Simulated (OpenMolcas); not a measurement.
**Single-point calculation, with input and output: SiHCl$_{2}$O$_{2}$ (part 1 of 3)**

The run: single-point calculation of SiHCl$_{2}$O$_{2}$, multiplicity 2, SMILES [O][Si](O)(Cl)Cl. Method and program: CASSCF/ANO-RCC-VDZP, DKH2 (OpenMolcas 26.06).

The geometry comes from this level: PBE0-D4/def2-TZVP.

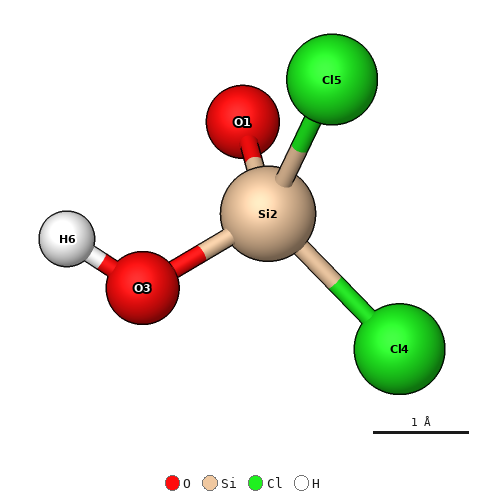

**Figure 1.** The structure (ball-and-stick view, seen at a tilt; atoms are numbered from 1 in the order of the input). Bond lengths as drawn: Cl–Si 2.01 to 2.03 Å, H–O 0.96 Å and O–Si 1.62 to 1.65 Å.

Input file
```
>>> EXPORT MOLCAS_PRINT=2

&GATEWAY
 Coord
 geom.xyz
 Basis
 ANO-RCC-MB
 Group
 NoSym

&SEWARD

&RASSCF
 FileOrb
 $CurrDir/step1.RasOrb
 Alter
 2
 1 22 32
 1 34 38
 Spin
 2
 Nactel
 3 0 0
 Inactive
 31
 Ras2
 3
 OrbListing
 Nothing
>>> COPY $Project.RunFile RUNFIL1
>>> COPY $Project.RasOrb INPORB

&GATEWAY
 Coord
 geom.xyz
 Basis
 ANO-RCC-VDZP
 Group
 NoSym
 RICD

&SEWARD
>>> COPY $Project.RunFile RUNFIL2

&EXPBAS

&RASSCF
 FileOrb
 $Project.ExpOrb
 Spin
 2
 Nactel
 3 0 0
 Inactive
 31
 Ras2
 3
 OrbListing
 Nothing
 OrbAppear
 Compact
```

File geom.xyz
```
6

O     -1.226100     0.180900     1.211600
Si    -0.270900     0.041200    -0.123700
O      1.051900    -0.855800     0.114900
Cl    -1.218400    -0.789200    -1.696000
Cl     0.111400     2.012000    -0.434200
H      1.594100    -0.653200     0.881200
```

Run on 1 thread of Intel Xeon (Granite Rapids), 64 GiB of memory available, shared host.

Command:
```bash
export MOLCAS_MEM=1860
pymolcas step2.input > step2.log
```

Output
```
--- Start Module: gateway ---

                                              &GATEWAY

                       available to each process: 1.9 GB of memory, 1 thread

++    Symmetry information:
      ---------------------

                    Character Table for C1

                             E
                    a        1  x, y, xy, Rz, z, xz, Ry, yz, Rx, I
--

++    Basis set information:
      ----------------------

      Basis set label: O.ANO-RCC...2S1P.

      Electronic valence basis set:
      ------------------
      Associated Effective Charge   8.000000 au
      Associated Actual Charge      8.000000 au
      Nuclear Model: Point charge

      Shell  nPrim  nBasis  Cartesian Spherical Contaminant
         s      14       2        X
         p       9       1        X

      Basis set label: SI.ANO-RCC...3S2P.

      Electronic valence basis set:
      ------------------
      Associated Effective Charge  14.000000 au
      Associated Actual Charge     14.000000 au
      Nuclear Model: Point charge

      Shell  nPrim  nBasis  Cartesian Spherical Contaminant
         s      17       3        X
         p      12       2        X

      Basis set label: O.ANO-RCC...2S1P.

      Electronic valence basis set:
      ------------------
      Associated Effective Charge   8.000000 au
      Associated Actual Charge      8.000000 au
      Nuclear Model: Point charge

      Shell  nPrim  nBasis  Cartesian Spherical Contaminant
         s      14       2        X
         p       9       1        X

      Basis set label: CL.ANO-RCC...3S2P.

      Electronic valence basis set:
      ------------------
      Associated Effective Charge  17.000000 au
      Associated Actual Charge     17.000000 au
      Nuclear Model: Point charge

      Shell  nPrim  nBasis  Cartesian Spherical Contaminant
         s      17       3        X
         p      12       2        X

      Basis set label: H.ANO-RCC...1S.

      Electronic valence basis set:
      ------------------
      Associated Effective Charge   1.000000 au
      Associated Actual Charge      1.000000 au
      Nuclear Model: Point charge

      Shell  nPrim  nBasis  Cartesian Spherical Contaminant
         s       8       1        X
--

++    Molecular structure info:
      -------------------------

                    ************************************************
                    **** Cartesian Coordinates / bohr, angstrom ****
                    ************************************************

     Center  Label                x              y              z                     x              y              z
        1      O1              -2.316993       0.341851       2.289592             -1.226100       0.180900       1.211600
        2      SI2             -0.511927       0.077857      -0.233759             -0.270900       0.041200      -0.123700
        3      O3               1.987803      -1.617228       0.217130              1.051900      -0.855800       0.114900
        4      CL4             -2.302442      -1.491372      -3.204976             -1.218400      -0.789200      -1.696000
        5      CL5              0.210515       3.802129      -0.820519              0.111400       2.012000      -0.434200
        6      H6               3.012412      -1.234369       1.665227              1.594100      -0.653200       0.881200

                    ***************************************
                    *    InterNuclear Distances / bohr    *
                    ***************************************

               1 O1            2 SI2           3 O3            4 CL4           5 CL5           6 H6
    1 O1       0.000000
    2 SI2      3.113721        0.000000
    3 O3       5.163755        3.053729        0.000000
    4 CL4      5.792339        3.807434        5.489339        0.000000
    5 CL5      5.294772        3.838804        5.796973        6.326274        0.000000
    6 H6       5.592573        4.212962        1.814770        7.213363        6.276613        0.000000

                    *******************************************
                    *    InterNuclear Distances / angstrom    *
                    *******************************************

               1 O1            2 SI2           3 O3            4 CL4           5 CL5           6 H6
    1 O1       0.000000
    2 SI2      1.647710        0.000000
    3 O3       2.732541        1.615964        0.000000
    4 CL4      3.065174        2.014807        2.904833        0.000000
    5 CL5      2.801873        2.031407        3.067626        3.347720        0.000000
    6 H6       2.959462        2.229404        0.960335        3.817147        3.321441        0.000000
--

            Nuclear Potential Energy            366.85849390 au

--- Stop Module: gateway /rc=_RC_ALL_IS_WELL_ ---

--- Start Module: seward ---

                                              &SEWARD

                       available to each process: 1.9 GB of memory, 1 thread

               SEWARD will generate:
                  Multipole Moment integrals up to order  2
                  Kinetic Energy integrals
                  Nuclear Attraction integrals (point charge)
                  One-Electron Hamiltonian integrals
                  Velocity integrals
                  Relativistic Douglas-Kroll-Hess integrals:
                    - Parametrization         : EXP
                    - DKH order of Hamiltonian: 2
                    - DKH order of Properties : 0
                         - multipole moment operators
                         - electric potential operators
                         - contact operators
                  Orbital angular momentum around ( -0.6852   0.4686  -0.8061 )
                  Velocity quadrupole around ( -0.6852   0.4686  -0.8061 )
                  Atomic mean-field integrals
                  Two-Electron Repulsion integrals

                   Integrals are discarded if absolute value <: 1.00E-14
                   Integral cutoff threshold is set to       <: 1.00E-16

            Nuclear Potential Energy            366.85849390 au

      Basis set specifications :
      Symmetry species         a
      Basis functions           38

--- Stop Module: seward /rc=_RC_ALL_IS_WELL_ ---
--- Module seward spent 1 second ---

--- Start Module: rasscf ---

                                              &RASSCF

                       available to each process: 1.9 GB of memory, 1 thread

      Header of the ONEINT file:
      --------------------------

      OrdInt status: non-squared

      Cartesian coordinates in angstrom:
      -----------------------------------------------------
      No.  Label        X            Y            Z
      -----------------------------------------------------
       1   O1        -1.22610000   0.18090000   1.21160000
       2   SI2       -0.27090000   0.04120000  -0.12370000
       3   O3         1.05190000  -0.85580000   0.11490000
       4   CL4       -1.21840000  -0.78920000  -1.69600000
       5   CL5        0.11140000   2.01200000  -0.43420000
       6   H6         1.59410000  -0.65320000   0.88120000
      -----------------------------------------------------
      Nuclear repulsion energy =  366.85849390

++    Wave function specifications:
      -----------------------------

      Number of closed shell electrons          62
      Number of electrons in active shells       3
      Max number of holes in RAS1 space          0
      Max nr of electrons in RAS3 space          0
      Number of inactive orbitals               31
      Number of active orbitals                  3
      Number of secondary orbitals               4
      Spin quantum number                      0.5
      State symmetry                             1
--

++    Orbital specifications:
      -----------------------

      Symmetry species                           1
                                                 a
      Frozen orbitals                            0
      Inactive orbitals                         31
      Active orbitals                            3
      RAS1 orbitals                              0
      RAS2 orbitals                              3
      RAS3 orbitals                              0
      Secondary orbitals                         4
      Deleted orbitals                           0
      Number of basis functions                 38
--

++    CI expansion specifications:
      ----------------------------

      Number of CSFs                             8
      Number of determinants                     9
      Number of root(s) required                 1
      Root chosen for geometry opt.              1
      CI root used                               1

      highest root included in the CI            1
      max. size of the explicit Hamiltonian      8
--

++    Optimization specifications:
      ----------------------------

      RASSCF algorithm: Conventional
      Maximum number of macro iterations       200
      Maximum number of SX iterations          100
      Threshold for RASSCF energy            1.000E-08
      Threshold for max MO rotation          1.000E-01
      Threshold for max BLB element          1.000E-04
      Level shift parameter                  5.000E-01
      Make Quasi-Newton update
--

      The MO-coefficients are taken from the file:
      step1.RasOrb
      Title: RASSCF canonical orbitals for CASPT2

      Total molecular charge    0.00

      Molecular orbitals exchanged:
        In symmetry  1 :  22  32
        In symmetry  1 :  34  38

      ************************************************************************************************************************
      *                                            Wave function control section                                             *
      ************************************************************************************************************************

                                         RASSCF iterations: Energy and convergence statistics
                                         ----------------------------------------------------

          iter iter root      energy       change     param      element    value   shift minimum  type update hh:mm:ss
 Nr of preliminary CI iterations:   1
      Total energies have been shifted. Add                -1000.00 au
        1   1    5    1  -361.59772273    0.00E+00  -4.57E-01*  23  32 1 -6.49E-03*  0.29   0.00    SX    NO    0:00:00
        2   1    6    1  -361.60771519   -9.99E-03*  8.02E-02   32  37 1  3.89E-03*  0.29   0.00    SX    NO    0:00:00
        3   1    6    1  -361.60882922   -1.11E-03*  4.59E-02   32  37 1  2.72E-03*  0.29   0.00    SX    NO    0:00:00
        4   1    6    1  -361.60942856   -5.99E-04* -4.05E-02   34  36 1  1.95E-03*  0.28   0.00    SX    NO    0:00:00
        5   1    6    1  -361.60985901   -4.30E-04* -1.33E-01*  34  36 1  1.69E-03*  0.28   2.50    QN   YES    0:00:00
        6   1    6    1  -361.61066144   -8.02E-04*  2.75E-02   18  34 1  1.91E-03*  0.28   1.16    QN   YES    0:00:00
        7   1    6    1  -361.61069383   -3.24E-05*  3.04E-03   18  34 1  1.04E-03*  0.28   1.08    QN   YES    0:00:00
        8   1    5    1  -361.61069862   -4.79E-06*  1.98E-03   26  34 1 -3.97E-04*  0.28   1.66    LS   YES    0:00:00
        9   1    5    1  -361.61069948   -8.57E-07* -1.33E-03   18  34 1 -3.13E-04*  0.28   0.98    QN   YES    0:00:00
       10   1    5    1  -361.61069980   -3.22E-07* -7.84E-04   18  34 1 -1.67E-04*  0.28   1.59    LS   YES    0:00:00
       11   1    5    1  -361.61069985   -5.23E-08*  5.01E-04   18  34 1 -8.11E-05   0.28   1.02    QN   YES    0:00:00
       12   1    4    1  -361.61069989   -4.19E-08* -2.14E-04   32  36 1  2.23E-05   0.28   1.44    QN   YES    0:00:00
       13   1    4    1  -361.61069990   -7.28E-09   4.06E-05   18  36 1  1.07E-05   0.28   1.18    QN   YES    0:00:00
      Convergence after 13 iterations
       14   1    4    1  -361.61069990   -9.27E-10   4.06E-05   18  34 1  4.40E-06   0.28   1.18    QN   YES    0:00:00

      ************************************************************************************************************************
                                                      Wave function printout:
                       occupation of active orbitals, and spin coupling of open shells (u,d: Spin up or down)
      ************************************************************************************************************************

      Note: transformation to natural orbitals
      has been made, which may change the order of the CSFs.

      printout of CI-coefficients larger than  0.05 for root  1
      energy=   -1361.610700
      conf/sym  111     Coeff  Weight
             1  2u0   0.99507 0.99016
             8  0u2   0.09917 0.00983

      Natural orbitals and occupation numbers for root  1
      sym 1:   1.980326   0.999998   0.019676

      ************************************************************************************************************************
      *                                                    Final results                                                     *
      ************************************************************************************************************************

++    Final optimization conditions:
      ------------------------------

      Average CI energy                           -1361.61069990
      RASSCF energy for state  1                  -1361.61069990
      Super-CI energy                                -0.00000000
      RASSCF energy change                           -0.00000000
      Max change in MO coefficients              -5.453E-05
      Max non-diagonal density matrix element     4.063E-05
      Maximum BLB matrix element                  4.398E-06
      (orbital pair  18,  34 in symmetry   1)
      Norm of electronic gradient            1.300E-05
--

      Final state energy(ies):
      ------------------------

::    RASSCF root number  1 Total energy:  -1361.61069990
      Von Neumann Entropy (Root   1) =  0.57972

      Mulliken population analysis for root number:  1
      -----------------------------------------------

++    Molecular charges:
      ------------------

      Mulliken charges per centre
      ---------------------------

                O1      SI2     O3      CL4     CL5     H6
      Total    8.4892 12.3881  8.8189 17.3243 17.3394  0.6401

      N-E     -0.4892  1.6119 -0.8189 -0.3243 -0.3394  0.3599

      Total electronic charge=   65.000000

      Total            charge=   -0.000000
--

      Expectation values of various properties for root number:  1
      -----------------------------------------------------------

++    Molecular properties:
      ---------------------

      Charge (e):
                      =   -0.0000
      Dipole Moment (debye):
      Origin of the operator (angstrom)=   -0.3626    0.2479   -0.4266
                   X=  1.4987E+00               Y= -4.2249E-01               Z=  1.5699E+00           Total=  2.2112E+00
      Quadrupole Moment (debye*angstrom):
      Origin of the operator (angstrom)=   -0.3626    0.2479   -0.4266
                  XX= -5.3191E+01              XY= -5.7296E-02              XZ=  3.6955E+00              YY= -5.8103E+01
                  YZ= -2.3806E+00              ZZ= -5.4535E+01
      In traceless form (debye*angstrom)
                  XX=  3.1286E+00              XY= -8.5944E-02              XZ=  5.5432E+00              YY= -4.2407E+00
                  YZ= -3.5709E+00              ZZ=  1.1121E+00
--

      Mulliken spin population analysis for root number:  1
      ---------------------------------------------------

++    Molecular charges:
      ------------------

      Mulliken spin population per centre
      ---------------------------

                O1      SI2     O3      CL4     CL5     H6
      Total    0.9716  0.0035  0.0027  0.0033  0.0191 -0.0001

      Total electronic spin=    1.000000
--

      LoProp population analysis for root number:  1
      -----------------------------------------------

++    LoProp analysis:
      ----------------

++    Static properties:
      ------------------

      LoProp Charges per center

                   O1       SI2      O3       CL4      CL5      H6
      Nuclear      8.0000  14.0000   8.0000  17.0000  17.0000   1.0000
      Electronic  -8.3784 -12.8047  -8.6188 -17.2279 -17.2480  -0.7222

      Total       -0.3784   1.1953  -0.6188  -0.2279  -0.2480   0.2778
--

      Natural Bond Order analysis for root number:  1
```

Cost: the OpenMolcas run behind this (6 atoms in its input) took 13 s (wall time) on one thread of Intel Xeon 6975P-C (Granite Rapids). The machine was shared with other jobs, which can slow a run.
